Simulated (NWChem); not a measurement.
Energy and gradient calculation of C$_{3}$H$_{4}$F$_{2}$

C$_{3}$H$_{4}$F$_{2}$, computed with B3LYP/6-31G*, RKS (NWChem 7.3.0).

The geometry comes from this level: PBE0-D4/def2-TZVP.

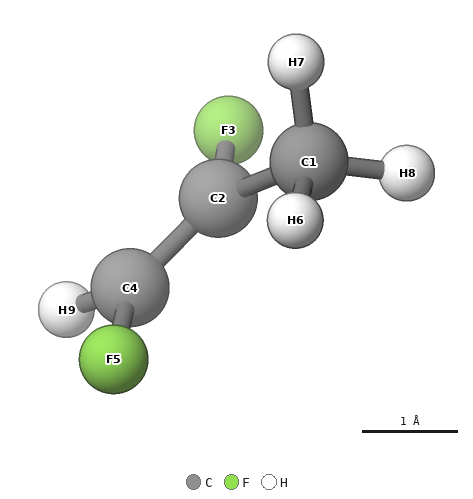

The structure as given in the input (ball-and-stick view, seen at a tilt; atoms are numbered from 1 in the order of the input). Bond lengths as drawn: C–C 1.32 to 1.48 Å, C–F 1.34 to 1.35 Å and C–H 1.08 to 1.09 Å.

Input:
```
start test
memory total 2200 mb

geometry units angstroms noautosym nocenter noautoz
  C     -0.083600    -0.905600    -0.707100
  C      0.463600     0.193800     0.110900
  F      1.803900     0.306600     0.067200
  C     -0.190800     1.061800     0.864700
  F     -1.525900     1.018200     0.962800
  H     -1.168900    -0.934100    -0.623300
  H      0.324300    -1.864700    -0.376800
  H      0.189000    -0.770100    -1.757300
  H      0.276900     1.847900     1.441900
end

basis spherical bse
  * library 6-31G*
end

dft
  xc b3lyp
  grid xfine
  convergence energy 1e-08
  iterations 100
  mulliken
  print low
end

task dft gradient
```

Command:
```bash
nwchem test.nw > test.out
```

Log:
```
Northwest Computational Chemistry Package (NWChem) 7.3.0
             --------------------------------------------------------

           Job information
           ---------------

    nwchem branch   = 7.3.0
    use scalapack   = T
    input           = test.nw
    prefix          = test.
    data base       = ./test.db
    status          = startup
    nproc           =        1

           Memory information
           ------------------

    heap     =     72089596 doubles =      550.0 Mbytes
    stack    =     72089601 doubles =      550.0 Mbytes
    global   =    144179200 doubles =     1100.0 Mbytes (distinct from heap & stack)
    total    =    288358397 doubles =     2200.0 Mbytes
    verify   = yes
    hardfail = no

           Directory information
           ---------------------

  0 permanent = .
  0 scratch   = .

                                NWChem Input Module
                                -------------------

 Scaling coordinates for geometry "geometry" by  1.889725989
 (inverse scale =  0.529177249)

                             Geometry "geometry" -> ""
                             -------------------------

 Output coordinates in angstroms (scale by  1.889725989 to convert to a.u.)

  No.       Tag          Charge          X              Y              Z
 ---- ---------------- ---------- -------------- -------------- --------------
    1 C                    6.0000    -0.08360000    -0.90560000    -0.70710000
    2 C                    6.0000     0.46360000     0.19380000     0.11090000
    3 F                    9.0000     1.80390000     0.30660000     0.06720000
    4 C                    6.0000    -0.19080000     1.06180000     0.86470000
    5 F                    9.0000    -1.52590000     1.01820000     0.96280000
    6 H                    1.0000    -1.16890000    -0.93410000    -0.62330000
    7 H                    1.0000     0.32430000    -1.86470000    -0.37680000
    8 H                    1.0000     0.18900000    -0.77010000    -1.75730000
    9 H                    1.0000     0.27690000     1.84790000     1.44190000

      Atomic Mass
      -----------

      C                 12.000000
      F                 18.998400
      H                  1.007825

 Effective nuclear repulsion energy (a.u.)     172.9751913722

            Nuclear Dipole moment (a.u.)
            ----------------------------
        X                 Y               Z
 ---------------- ---------------- ----------------
     6.1576721338    23.2477870567    18.0761739438

            XYZ format geometry
            -------------------
     9
 geometry
 C                    -0.08360000    -0.90560000    -0.70710000
 C                     0.46360000     0.19380000     0.11090000
 F                     1.80390000     0.30660000     0.06720000
 C                    -0.19080000     1.06180000     0.86470000
 F                    -1.52590000     1.01820000     0.96280000
 H                    -1.16890000    -0.93410000    -0.62330000
 H                     0.32430000    -1.86470000    -0.37680000
 H                     0.18900000    -0.77010000    -1.75730000
 H                     0.27690000     1.84790000     1.44190000

 ==============================================================================
                                internuclear distances
 ------------------------------------------------------------------------------
       center one      |      center two      | atomic units |  angstroms
 ------------------------------------------------------------------------------
    2 C                |   1 C                |     2.78838  |     1.47554
    3 F                |   2 C                |     2.54309  |     1.34575
    4 C                |   2 C                |     2.49979  |     1.32283
    5 F                |   4 C                |     2.53112  |     1.33941
    6 H                |   1 C                |     2.05773  |     1.08890
    7 H                |   1 C                |     2.06608  |     1.09332
    8 H                |   1 C                |     2.06628  |     1.09343
    9 H                |   4 C                |     2.04393  |     1.08160
 ------------------------------------------------------------------------------
                         number of included internuclear distances:          8
 ==============================================================================

 ==============================================================================
                                 internuclear angles
 ------------------------------------------------------------------------------
        center 1       |       center 2       |       center 3       |  degrees
 ------------------------------------------------------------------------------
    2 C                |   1 C                |   6 H                |   110.27
    2 C                |   1 C                |   7 H                |   110.35
    2 C                |   1 C                |   8 H                |   110.34
    6 H                |   1 C                |   7 H                |   109.00
    6 H                |   1 C                |   8 H                |   109.00
    7 H                |   1 C                |   8 H                |   107.81
    1 C                |   2 C                |   3 F                |   114.44
    1 C                |   2 C                |   4 C                |   128.41
    3 F                |   2 C                |   4 C                |   117.14
    2 C                |   4 C                |   5 F                |   120.90
    2 C                |   4 C                |   9 H                |   124.55
    5 F                |   4 C                |   9 H                |   114.56
 ------------------------------------------------------------------------------
                            number of included internuclear angles:         12
 ==============================================================================

 Summary of "ao basis" -> "" (spherical)
 ------------------------------------------------------------------------------
       Tag                 Description            Shells   Functions and Types
 ---------------- ------------------------------  ------  ---------------------
 *                           6-31G*                   on all atoms

                                 NWChem DFT Module
                                 -----------------

                      Basis "ao basis" -> "ao basis" (spherical)
                      -----
  [basis functions not shown]

 Summary of "ao basis" -> "ao basis" (spherical)
 ------------------------------------------------------------------------------
       Tag                 Description            Shells   Functions and Types
 ---------------- ------------------------------  ------  ---------------------
 C                           6-31G*                  6       14   3s2p1d
 F                           6-31G*                  6       14   3s2p1d
 H                           6-31G*                  2        2   2s

  Caching 1-el integrals
   Time after variat. SCF:      0.4

     ---------------------------------------------
      Total Density - Mulliken Population Analysis
     ---------------------------------------------

    Atom       Charge   Shell Charges
 -----------   ------   -------------------------------------------------------
    1 C    6     6.74   2.00  0.72  2.08  0.67  1.25  0.03
    2 C    6     5.44   2.00  0.69  1.66  0.44  0.59  0.07
    3 F    9     9.47   2.00  0.94  3.39  1.01  2.11  0.01
    4 C    6     5.81   2.00  0.70  1.74  0.51  0.80  0.06
    5 F    9     9.44   2.00  0.94  3.39  1.01  2.10  0.01
    6 H    1     0.75   0.46  0.29
    7 H    1     0.76   0.46  0.30
    8 H    1     0.76   0.46  0.30
    9 H    1     0.82   0.47  0.34
   Time prior to 1st pass:      0.4

           Memory utilization after 1st SCF pass:
           Heap Space remaining (MW):       32.76            32756052
          Stack Space remaining (MW):       72.09            72088948

   convergence    iter        energy       DeltaE   RMS-Dens  Diis-err    time
 ---------------- ----- ----------------- --------- --------- ---------  ------
 d= 0,ls=0.0,diis     1   -316.2816451861 -4.89D+02  1.44D-02  7.36D-01     6.9
 d= 0,ls=0.0,diis     2   -316.2718878034  9.76D-03  7.81D-03  9.83D-01    12.2
 d= 0,ls=0.0,diis     3   -316.3587853895 -8.69D-02  1.70D-03  5.58D-02    17.9
 d= 0,ls=0.0,diis     4   -316.3628293708 -4.04D-03  6.13D-04  3.31D-03    23.0
 d= 0,ls=0.0,diis     5   -316.3631436184 -3.14D-04  2.10D-04  3.74D-04    28.7
  Resetting Diis
 d= 0,ls=0.0,diis     6   -316.3631862846 -4.27D-05  6.43D-05  4.34D-05    35.1
 d= 0,ls=0.0,diis     7   -316.3631916539 -5.37D-06  1.06D-05  3.95D-07    41.2
 d= 0,ls=0.0,diis     8   -316.3631916413  1.26D-08  6.48D-06  5.06D-07    47.2
 d= 0,ls=0.0,diis     9   -316.3631916969 -5.56D-08  1.74D-06  2.70D-08    52.9
 d= 0,ls=0.0,diis    10   -316.3631917000 -3.10D-09  3.71D-07  1.76D-09    57.8

         Total DFT energy =     -316.363191699961
      One electron energy =     -778.405931620917
           Coulomb energy =      327.822677471090
    Exchange-Corr. energy =      -38.755128922323
 Nuclear repulsion energy =      172.975191372188

 Numeric. integr. density =       40.000000007063

     Total iterative time =     57.4s

     ---------------------------------------------
      Total Density - Mulliken Population Analysis
     ---------------------------------------------

    Atom       Charge   Shell Charges
 -----------   ------   -------------------------------------------------------
    1 C    6     6.53   2.00  0.67  2.16  0.63  1.03  0.03
    2 C    6     5.62   2.00  0.68  2.00  0.39  0.48  0.07
    3 F    9     9.31   2.00  0.93  3.31  1.03  2.02  0.02
    4 C    6     5.92   2.00  0.68  2.01  0.46  0.70  0.07
    5 F    9     9.29   2.00  0.93  3.31  1.03  2.00  0.02
    6 H    1     0.82   0.52  0.30
    7 H    1     0.82   0.52  0.30
    8 H    1     0.82   0.52  0.30
    9 H    1     0.85   0.53  0.32

     -------------------------------------------
      Total Density - Lowdin Population Analysis
     -------------------------------------------

    Atom       Charge   Shell Charges
 -----------   ------   -------------------------------------------------------
    1 C    6     6.37   1.99  0.55  1.95  0.43  1.39  0.07
    2 C    6     5.94   1.99  0.52  1.79  0.37  1.09  0.18
    3 F    9     9.11   1.99  0.92  3.19  0.81  2.15  0.04
    4 C    6     6.05   1.99  0.53  1.82  0.41  1.15  0.16
    5 F    9     9.11   1.99  0.92  3.19  0.82  2.15  0.04
    6 H    1     0.85   0.49  0.36
    7 H    1     0.85   0.49  0.36
    8 H    1     0.85   0.49  0.36
    9 H    1     0.87   0.49  0.37

                         DFT ENERGY GRADIENTS

    atom               coordinates                        gradient
                 x          y          z           x          y          z
   1 C      -0.157981  -1.711336  -1.336225    0.002611   0.002661   0.001926
   2 C       0.876077   0.366229   0.209571   -0.000662   0.000301   0.000310
   3 F       3.408877   0.579390   0.126990   -0.010580  -0.000524   0.000631
   4 C      -0.360560   2.006511   1.634046   -0.002457  -0.004697  -0.003476
   5 F      -2.883533   1.924119   1.819428    0.010755  -0.000164  -0.001198
   6 H      -2.208901  -1.765193  -1.177866    0.002295   0.000485   0.000155
   7 H       0.612838  -3.523772  -0.712049   -0.000639   0.002585  -0.000008
   8 H       0.357158  -1.455278  -3.320815   -0.000364   0.000537   0.002509
   9 H       0.523265   3.492025   2.724796   -0.000958  -0.001184  -0.000847

 Task  times  cpu:       70.0s     wall:       70.0s
 Total times  cpu:       70.1s     wall:       70.1s
```

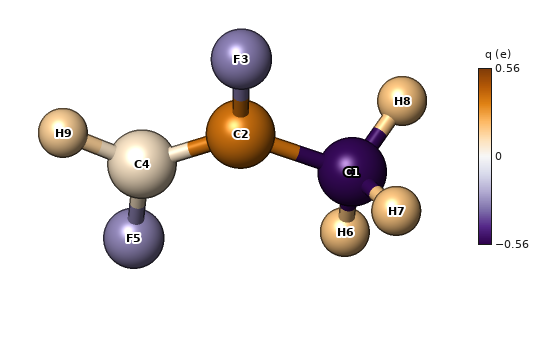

Mulliken charges, as the colour of each atom (ball-and-stick view, seen at a tilt; atoms are numbered from 1 in the order of the input; Mulliken charges depend strongly on the basis). By element: C −0.53 to +0.38, F −0.31 to −0.29 and H +0.15 to +0.18 e.

Key numbers:

```csv
quantity,value
outcome,converged
total energy,−316.363192 hartree
largest force,0.557 eV/Å
hardware,"1 thread of Intel Xeon @ 2.50GHz (Skylake/Cascade Lake), 16 GiB of memory available, shared host"
wall time,71 s
peak memory,0.14 GiB
```
